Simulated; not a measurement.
# C2H2BNa: what the fields show

Input

```
crystal:
  periodic: [false, false, false]
  atoms:
    - {symbol: B, position_ang: [0.095533, 1.692524, -0.081201]}
    - {symbol: C, position_ang: [0.121016, 0.337040, 0.525801]}
    - {symbol: C, position_ang: [0.143941, -0.789796, 1.032703]}
    - {symbol: Na, position_ang: [0.192083, -2.808154, 1.972373]}
    - {symbol: H, position_ang: [-0.087542, 1.838708, -1.258585]}
    - {symbol: H, position_ang: [0.258022, 2.672283, 0.593292]}
basis:
  gaussian: {orbitals: def2-TZVPP}
hamiltonian: {xc: pbe0, dispersion: d4}
output: {orbitals: {seedname: orbitals}}
```

Launched as:

```sh
dft run in.yaml --threads 2 --pin off --events-out ev --progress --plain --max-ram 4352MiB
```

Geometry: PBE0-D4/def2-TZVP.

The calculation used RKS PBE0-D4/def2-TZVPP.

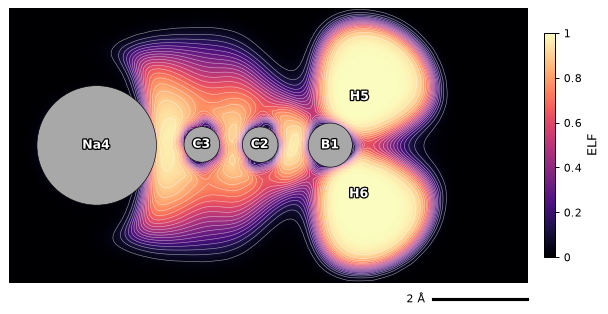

Figure 1. Electron localisation function on the molecular plane. Grey discs cover the atomic cores.

Interpret the plot.

Answer.
- Atoms in the plane: B, C, Na and H.
- C–C (1.24 Å): the ELF peaks at about 0.90 between the atoms; a short, multiple covalent bond.
- C–B (1.49 Å): the ELF peaks at about 0.95 between the atoms: localised, covalent bonding.
- C–Na (2.23 Å): the ELF peaks at about 0.95 in the valence shell of C, 0.8 Å from its nucleus, and is about 0.45 at the midpoint.
- B–H (1.20 Å): the ELF climbs to about 1 towards the hydrogen, as it does in any bond to H (an ordinary covalent bond to hydrogen).

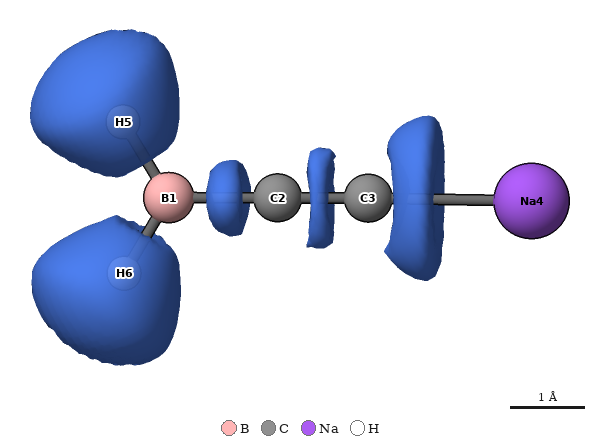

Figure 2. Isosurface of the ELF at 0.85 (blue), seen across its widest extent. Only the valence region is drawn (cores and ρ < 0.01 e/Å³ removed).

Describe the localisation domains.

Answer. The surface consists of one region between bonded B–C atoms (shared pairs), one region between bonded C–C atoms (shared pairs), two regions around hydrogen nuclei and one lobe of the valence shell of C pointing towards Na.

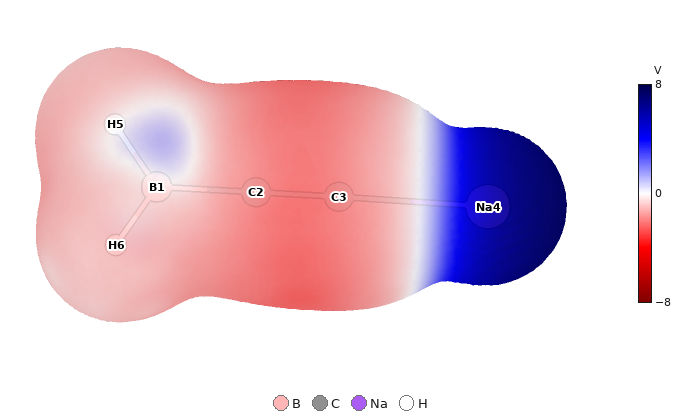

Figure 3. The molecular electrostatic potential painted on the density surface at 0.004 e/bohr³, seen at a tilt; red is negative and blue positive.

Which sites attract a positive test charge, and which a negative one?

Answer. A positive charge is drawn to the negative regions and a negative charge to the positive ones. The most negative region (about −2.4 V, or −55 kcal/mol for a unit charge) lies over C2 and C3, the most positive (about +7.4 V, or +171 kcal/mol for a unit charge) over Na4.

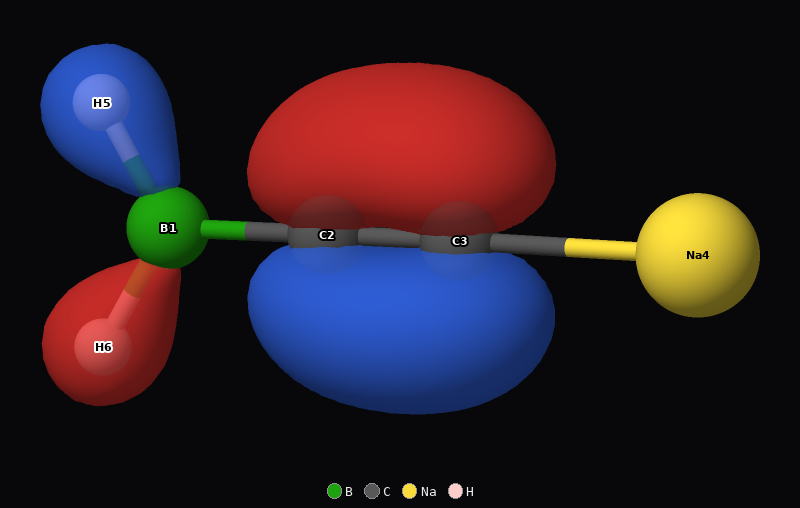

Figure 4. One frontier orbital at ±0.15 Å⁻³ᐟ² (blue and red are the two phases), seen at a tilt.

Which orbital is it: HOMO or LUMO?

Answer. The HOMO, at −5.83 eV. It lies mainly on C3 (about 45 %), C2 (about 35 %) and B1 (about 10 %); it is symmetric in the molecular plane (an in-plane orbital: σ, lone-pair or in-plane π type).

Time and hardware: the PBE0-D4/def2-TZVPP run behind this (6 atoms in its input) needed 1.9 s of wall time on 2 threads of Arm Neoverse V2. The host was shared, so the time is rough. The program was a development build.
